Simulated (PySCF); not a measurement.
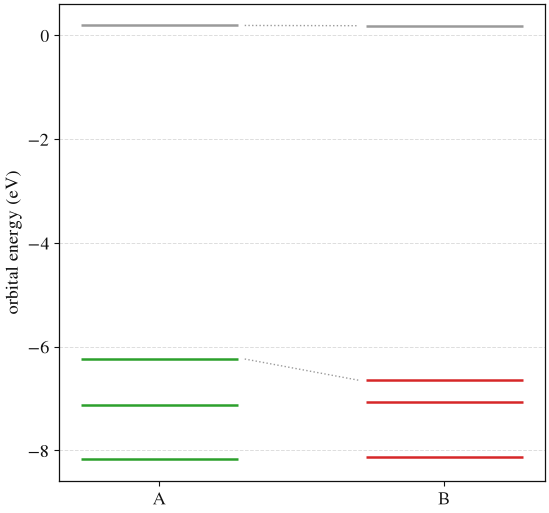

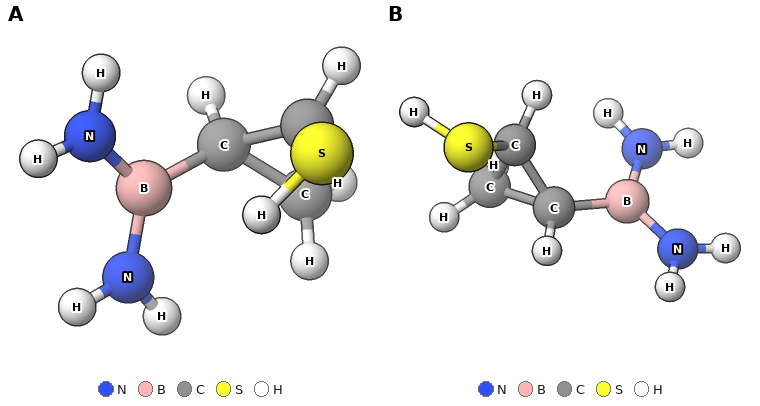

Related molecules: A is C₃H₉BN₂S, SMILES NB(N)[C@@H]1C[C@@H]1S; B is C₃H₉BN₂S, SMILES NB(N)[C@@H]1C[C@H]1S. Frontier orbital energies, PBE0/def2-SVPD, PySCF, at a GFN2-xTB geometry (no frequency check); drawn are at most three filled levels and, in grey, the LUMO with any level within 0.03 eV of it; dotted lines join the HOMOs and the LUMOs.

Question: What does the change do to the frontier levels?

Answer: From A to B the HOMO falls by 0.41 eV and the LUMO hardly moves, so the separation goes from 6.43 to 6.83 eV.

Caveats, for all or some of the runs: empty levels above zero depend strongly on the basis; one conformer of a flexible molecule; the tight-binding geometry is rougher than a DFT one and adds to the error.

Cost: two timed runs behind this (TDDFT PBE0/def2-SVPD; inputs of 16 atoms) needed 69 s of wall time each, on one thread of Arm Neoverse N1. The hosts were shared, so the times are rough.
